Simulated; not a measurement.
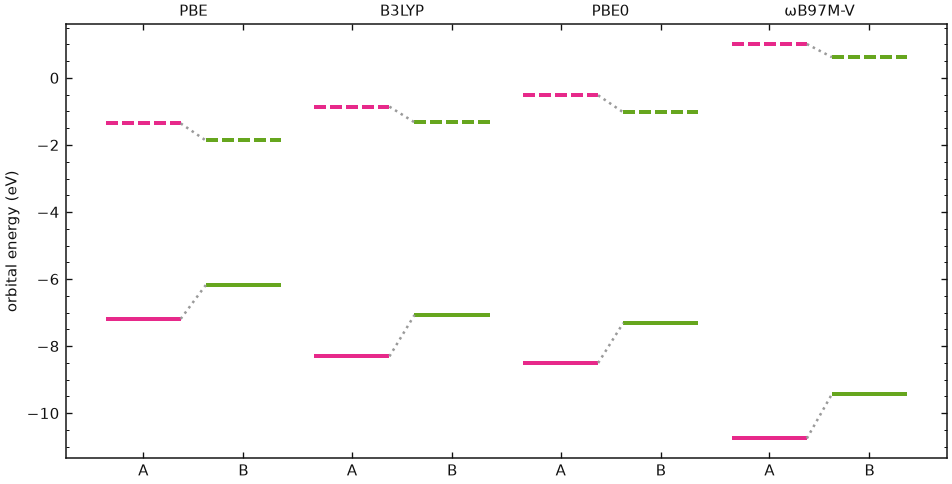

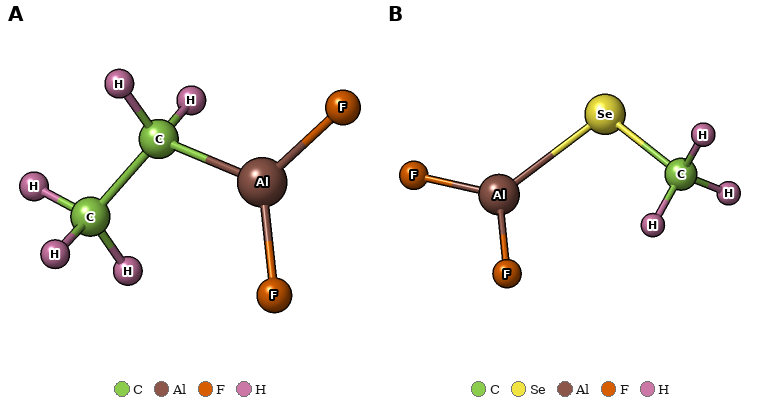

One change: A, C₂H₅AlF₂ (SMILES C[CH2][Al]([F])[F]), becomes B, CH₃AlF₂Se (SMILES C[Se][Al]([F])[F]). C₂H₅ on Al is replaced by CH₃Se (bound through Se). HOMO (solid) and LUMO (dashed) computed in def2-TZVPP at PBE0-D4/def2-TZVP geometries, both minima by their frequencies, gas phase. Empty levels above zero depend strongly on the basis.

> What does the change do to HOMO and LUMO?

PBE: the HOMO rises by 1.01 eV, the LUMO falls by 0.51 eV, and the separation goes from 5.83 to 4.32 eV. B3LYP: the HOMO rises by 1.23 eV, the LUMO falls by 0.47 eV, and the separation goes from 7.45 to 5.75 eV. PBE0: the HOMO rises by 1.19 eV, the LUMO falls by 0.51 eV, and the separation goes from 7.99 to 6.29 eV. ωB97M-V: the HOMO rises by 1.32 eV, the LUMO falls by 0.39 eV, and the separation goes from 11.77 to 10.05 eV.

> Do the functionals agree on the effect?

They agree on the direction for both levels; the HOMO shift lies between 1.01 and 1.32 eV and the LUMO shift between −0.51 and −0.39 eV, while the separations themselves differ by up to 5.9 eV between functionals.

Note: one conformer of each flexible molecule.
